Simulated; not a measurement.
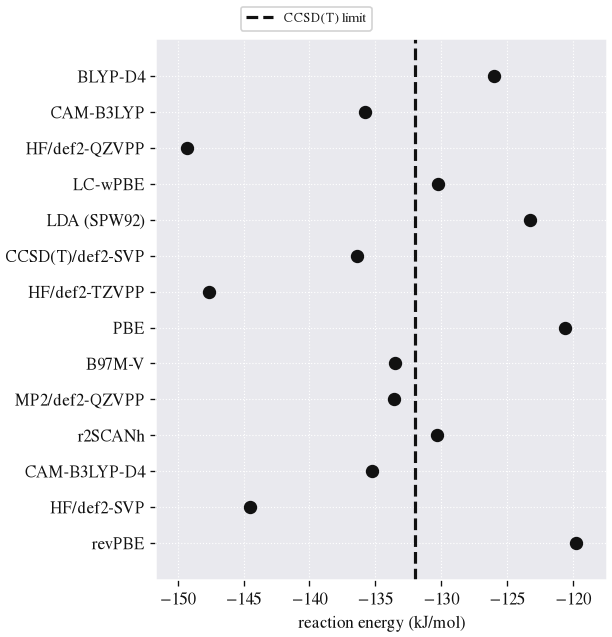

Electronic reaction energy of CH₂BClF₂ (FBC(F)Cl) + CHF₃O (OC(F)(F)F) → CHBF₄O (FBOC(F)(F)F) + CH₂ClF (FCCl) (SMILES in brackets) at several levels (functionals in def2-TZVPP unless a basis is named), isolated molecules at PBE0-D4 triple-zeta geometries, minima by their frequencies, no zero-point or thermal terms. The line is frozen-core CCSD(T) at the basis limit (MP2 extrapolated from triple and quadruple zeta, plus CCSD(T) less MP2 in a smaller set). No dispersion term is added to CAM-B3LYP, LC-wPBE, PBE, r2SCANh and revPBE. The distance of CCSD(T)/def2-SVP, MP2/def2-QZVPP and HF/def2-SVP to the limit includes basis error.

Question: What do zero-point energy and temperature add?

Answer: Zero-point change 3.9 kJ/mol; at 298.15 K and 1 bar the CCSD(T) limit plus thermal terms gives an enthalpy of reaction of −128.8 and a free energy of −127.6 kJ/mol (harmonic PBE0-D4 modes, ideal gas).

Question: Give the values.

Answer:
| level | kJ/mol | less CCSD(T) limit |
| --- | --- | --- |
| BLYP-D4 | −126.0 | 6.0 |
| CAM-B3LYP | −135.8 | −3.7 |
| HF/def2-QZVPP | −149.3 | −17.2 |
| LC-wPBE | −130.2 | 1.8 |
| LDA (SPW92) | −123.3 | 8.7 |
| CCSD(T)/def2-SVP | −136.4 | −4.4 |
| HF/def2-TZVPP | −147.6 | −15.6 |
| PBE | −120.6 | 11.4 |
| B97M-V | −133.5 | −1.5 |
| MP2/def2-QZVPP | −133.6 | −1.6 |
| r2SCANh | −130.3 | 1.7 |
| CAM-B3LYP-D4 | −135.3 | −3.2 |
| HF/def2-SVP | −144.5 | −12.5 |
| revPBE | −119.8 | 12.3 |
| CCSD(T) limit | −132.0 | 0.0 |

Note: one conformer of each flexible molecule.
